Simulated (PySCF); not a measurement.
```xyz
18

C     2.5302    0.1625    0.4417
C     1.0655    0.5121    0.4074
O     0.5615    1.2824    1.2009
C     0.2381   -0.1641   -0.6155
C    -0.9678    0.7194   -0.9421
Si   -2.0308    0.7164    0.6412
Cl   -3.9754    0.6418    0.1071
O    -1.6556   -0.8164    1.1497
Si   -0.5031   -1.6558    0.3839
H     3.0369    0.7224   -0.3441
H     2.6766   -0.8977    0.2537
H     2.9632    0.4403    1.3992
H     0.8211   -0.4507   -1.4892
H    -1.5284    0.2916   -1.7764
H    -0.6347    1.7116   -1.2476
H    -1.9046    1.6032    1.7714
H    -1.0829   -2.6149   -0.5479
H     0.3817   -2.1981    1.4007
```

Geometry: GFN2-xTB.

The calculation used PySCF, PBE0/pcSseg-1, SCF density, gas phase, non-relativistic.

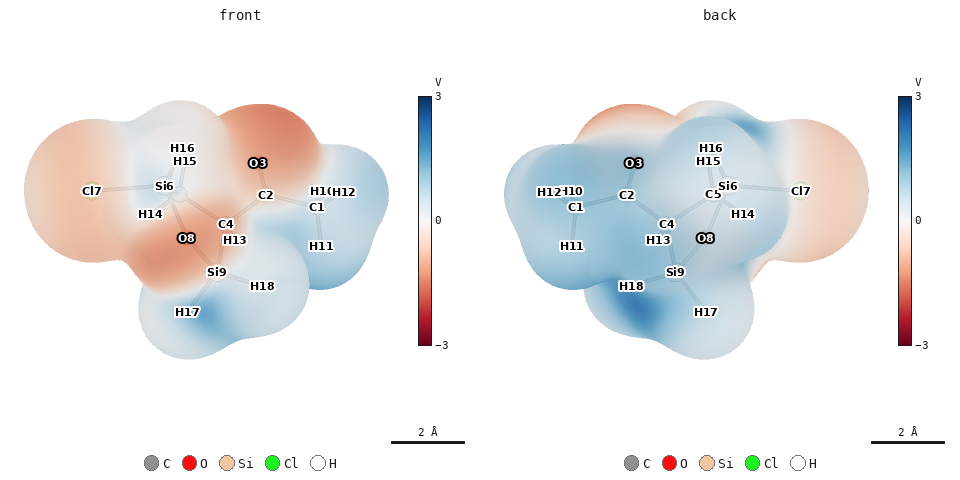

C4H9ClO2Si2. The electrostatic potential painted on the density surface at 0.002 e/bohr³, seen from the front and from behind; the colour scale runs from red (negative) to blue (positive).

Where is the surface potential most negative and most positive?

Answer. The most negative region (about −1.5 V) lies over O3, the most positive (about +1.9 V) over Si9. O3 is a likely acceptor of a hydrogen bond.

How polar is the molecule by this calculation?

Answer. Its dipole moment is 4.79 D.

The PBE0/pcSseg-1 NMR shielding run behind this (18 atoms in its input) took 94 s (wall time) on one thread of Arm Neoverse N1, with a peak memory of 1.1 GiB. The host was shared with other jobs.
